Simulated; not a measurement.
# Which axis? Three views of GaSb

GaSb in the hexagonal space group P6₃/mmc, a = 4.716 Å and c = 5.766 Å. The picture shows the structure after relaxing cell and atoms with PBEsol.

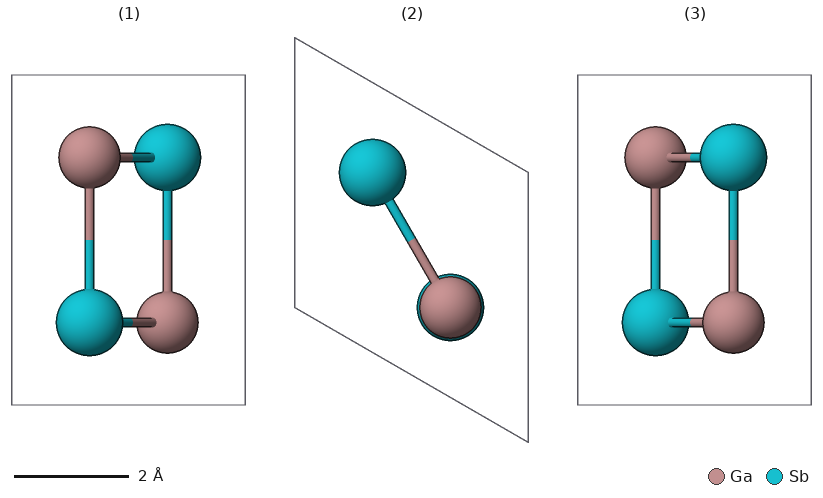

**Which panel looks down c?** Panel (2). Down c the outline of a hexagonal cell is a rhombus with angles of 60° and 120°, 4.72 Å on a side. The other two show rectangles of 4.08 by 5.77 Å, since a and b make an angle of 120° and so one of them is seen foreshortened.

Atoms that lie behind one another merge in such a view: the 4 balls drawn show at 4 places down a, 4 places down b and 2 places down c.

This arrangement was built for the calculation; it isn't taken from a measured crystal.

Cost of the run (cell relaxation, PBEsol, GaSb, 4 atoms, k-mesh 12×12×6, cutoff 420 eV): 15 s of wall time on 4 threads of Arm Neoverse V2, shared host.
